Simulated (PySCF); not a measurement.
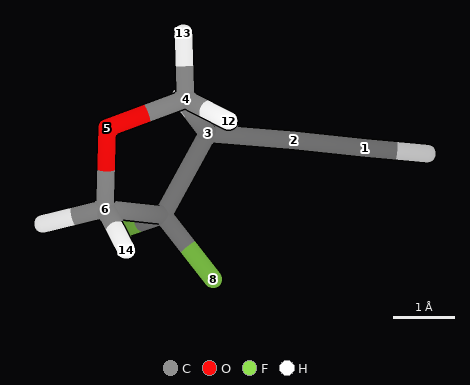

**Figure 1.** The structure (stick view, seen at a tilt; atoms are numbered from 1 in the order of the input). Bond lengths as drawn: C–C 1.20 to 1.55 Å, C–F 1.36 Å, C–H 1.05 to 1.10 Å and C–O 1.41 Å.

## NMR shielding calculation, with input and output: C$_{6}$H$_{6}$F$_{2}$O

C$_{6}$H$_{6}$F$_{2}$O, SMILES C#C[C@@H]1COCC1(F)F, computed with GIAO mPW1PW91/pcSseg-1 NMR shielding, non-relativistic, IEF-PCM acetonitrile (PySCF 2.14.0).

The geometry comes from this level: GFN2-xTB. Figures and captions count atoms from 1; the log counts them from 0 in places.

The program's output:
```
coarse grid: 13496 points
cycle   1  E = -506.6867648356  dE =  1.497e+00  |g| = 9.023e-01  |ddm| = 3.713e+00
cycle   2  E = -506.5338983367  dE =  1.529e-01  |g| = 1.333e+00  |ddm| = 1.993e+00
cycle   3  E = -506.8269538684  dE = -2.931e-01  |g| = 1.090e-01  |ddm| = 1.297e+00
cycle   4  E = -506.8285274541  dE = -1.574e-03  |g| = 7.270e-02  |ddm| = 1.339e-01
cycle   5  E = -506.8297199705  dE = -1.193e-03  |g| = 2.086e-02  |ddm| = 5.543e-02
cycle   6  E = -506.8298190903  dE = -9.912e-05  |g| = 3.602e-03  |ddm| = 1.820e-02
cycle   7  E = -506.8298219180  dE = -2.828e-06  |g| = 9.760e-04  |ddm| = 3.547e-03
final grid: 133896 points
cycle   8  E = -506.9109420192  dE = -4.786e-05  |g| = 8.273e-03  |ddm| = 4.801e-02
cycle   9  E = -506.9109297527  dE =  1.227e-05  |g| = 1.198e-02  |ddm| = 1.895e-02
cycle  10  E = -506.9109543753  dE = -2.462e-05  |g| = 8.306e-04  |ddm| = 1.160e-02
cycle  11  E = -506.9109545016  dE = -1.263e-07  |g| = 3.408e-04  |ddm| = 9.415e-04
cycle  12  E = -506.9109545214  dE = -1.986e-08  |g| = 1.785e-04  |ddm| = 3.202e-04
cycle  13  E = -506.9109545292  dE = -7.712e-09  |g| = 2.530e-05  |ddm| = 1.359e-04
cycle  14  E = -506.9109545293  dE = -1.328e-10  |g| = 7.073e-06  |ddm| = 2.653e-05
```

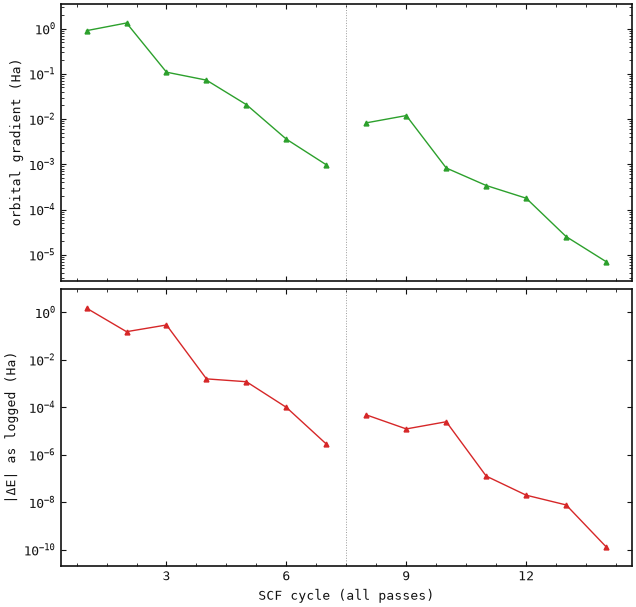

**Figure 2.** Convergence of the self-consistent field: orbital gradient and size of the energy change against the SCF cycle. The dotted line marks the change from a coarse to the final integration grid. The first 7 cycles use a coarse grid, the final grid takes over at cycle 8, and the field converges after 14 cycles in all.

```
converged SCF energy = -506.9109545293

GIAO shielding tensors (ppm)
atom      isotropic    diamagn.    paramagn.     s11        s22        s33       span
  0 C      102.887     255.087    -152.200     25.082     34.657    248.920    223.838
  1 C      105.027     260.207    -155.180      6.585     12.070    296.427    289.842
  2 C      143.062     249.778    -106.715    125.797    140.444    162.947     37.150
  3 C      108.108     245.603    -137.494     66.223     99.358    158.744     92.521
  4 O      288.359     396.239    -107.880    214.944    286.000    364.133    149.189
  5 C      104.896     246.901    -142.005     77.800     98.041    138.847     61.047
  6 C       48.220     242.801    -194.581     40.357     50.341     53.961     13.603
  7 F      295.546     474.302    -178.756    205.790    321.917    358.930    153.140
  8 F      287.256     472.944    -185.688    184.998    333.255    343.516    158.518
  9 H       29.537      33.775      -4.238     24.123     24.392     40.095     15.972
 10 H       28.104      28.107      -0.004     24.964     26.532     32.815      7.851
 11 H       27.659      29.020      -1.361     22.922     28.206     31.850      8.928
 12 H       26.995      28.030      -1.034     22.814     26.302     31.870      9.056
 13 H       27.429      28.385      -0.956     23.177     27.543     31.566      8.389
 14 H       27.058      27.408      -0.350     23.411     26.411     31.353      7.942
```

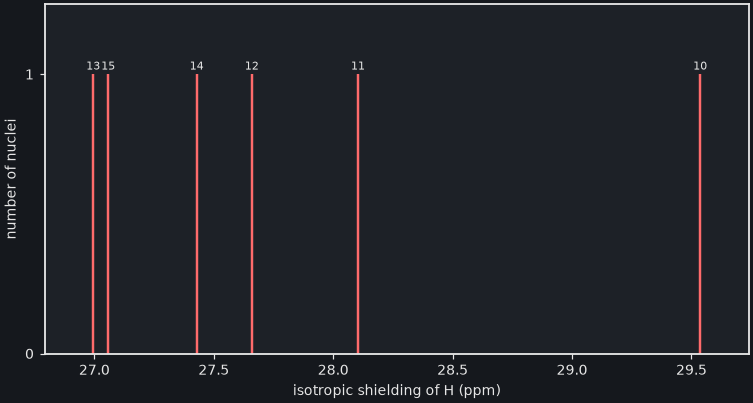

**Figure 3.** Isotropic shieldings of the hydrogen nuclei in this fixed geometry, labelled by atom number; shielding grows to the right, so chemical shift grows to the left. The least shielded is H13 (27.0 ppm), the most shielded H10 (29.5 ppm).

This output came from the following input.

Input:
```
{"job": {"xc": "mPW1PW91", "basis": "pcSseg-1", "solvent": "acetonitrile", "kind": "nmr", "pop": false}, "charge": 0, "multiplicity": 1}
C      2.937911     0.127157     0.043484
C      1.780743     0.241710    -0.236095
C      0.373684     0.352169    -0.546596
C     -0.409320     1.265397     0.417647
O     -1.743997     0.816301     0.346298
C     -1.706601    -0.588220     0.315002
C     -0.402704    -0.976724    -0.407746
F      0.275642    -1.923513     0.291188
F     -0.640276    -1.545603    -1.619089
H      3.957371     0.037430     0.272145
H      0.244320     0.693734    -1.579194
H     -0.012741     1.155800     1.437651
H     -0.392067     2.314925     0.127959
H     -1.677524    -1.011358     1.329012
H     -2.588854    -0.951214    -0.213577
```

The first line tells a small driver script what to run in PySCF; the rest is the geometry in Å.

Launched with:
```bash
OMP_NUM_THREADS=1 python <driver script> task.json out
```

Key numbers:

- outcome: converged
- total energy: −506.910955 hartree
- HOMO: −7.85 eV
- LUMO: 0.75 eV
- dipole moment: 1.66 D
- isotropic shielding, C: 48.2 to 143.1 ppm
- isotropic shielding, O: 288.4 ppm
- isotropic shielding, F: 287.3 to 295.5 ppm
- isotropic shielding, H: 27.0 to 29.5 ppm
- hardware: 1 CPU thread, shared host
- wall time: 21 s
- peak memory: 0.92 GiB

Hardware used: one thread of Arm Neoverse V2. The machine was shared with other jobs.
